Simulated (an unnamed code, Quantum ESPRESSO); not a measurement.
# 1T-SnSSe, 2 layers, AA stacking: the dipole at a withheld member of a series

How the rows were computed: Quantum ESPRESSO 7.5, PBE, GBRV ultrasoft. Cell and atoms are relaxed without a field with a D3(BJ) correction and then held. Sawtooth field with dipole correction, 17 Å of vacuum in the starting cell, Fermi-Dirac smearing of 0.002 Ry; bands along a path at each field. The series steps the field along the normal.

| field along the normal | dipole (e Å) |
| --- | --- |
| 0 V/Å | −0.036 |
| 0.05 V/Å | −0.002 |
| 0.1 V/Å | 0.033 |
| 0.2 V/Å | 0.102 |
| 0.3 V/Å | 0.171 |

**Question.** What is the dipole at 0.4 V/Å?

By hand: The rows at 0.2 V/Å and 0.3 V/Å give a slope of (0.171 − (0.102))/(0.3 − (0.2)) = 0.69, so a straight line gives 0.240 e Å. A parabola through these and the row at 0.1 V/Å gives 0.240 e Å.

**Check.** 0.241 e Å. The line misses by −0.001 and the parabola by −0.001 e Å. Both misses are under 5 % of the step from the nearer row.

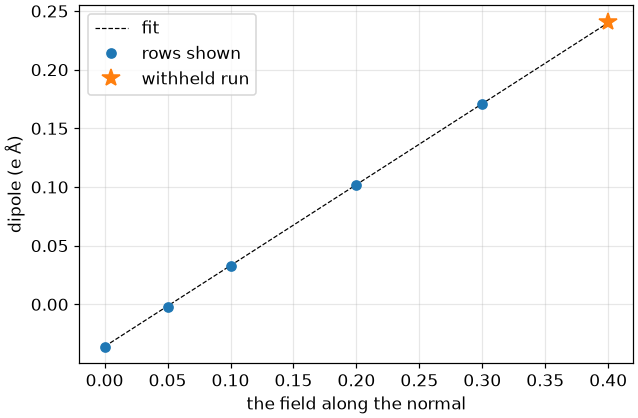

The rows shown, the fit and the withheld run.

Caveats: Ions are held; semilocal gaps are too small; in strong fields empty levels can belong to the vacuum; one stacking. Members without a usable value, or on the other side of zero field or charge, are not listed.

Wall times in the study that this comes from, which may hold more runs than are used here (PBE, SnSeS, 6 atoms), all on 4 MPI ranks of Arm Neoverse V1, shared host:

| program | run | k-mesh | cutoff | runs | wall time |
| --- | --- | --- | --- | --- | --- |
| Quantum ESPRESSO's pw.x | SCF | 6×6×1 | 40 Ry | 11 | 49 to 88 s each |
| Quantum ESPRESSO's pp.x | post-processing | – | – | 11 | 1.2 to 1.3 s each |
| Quantum ESPRESSO's pw.x | bands at fixed density | – | 40 Ry | 11 | 75 to 79 s each |

Each time is that of one step. Some steps read the files of earlier runs, which need not all be listed here.
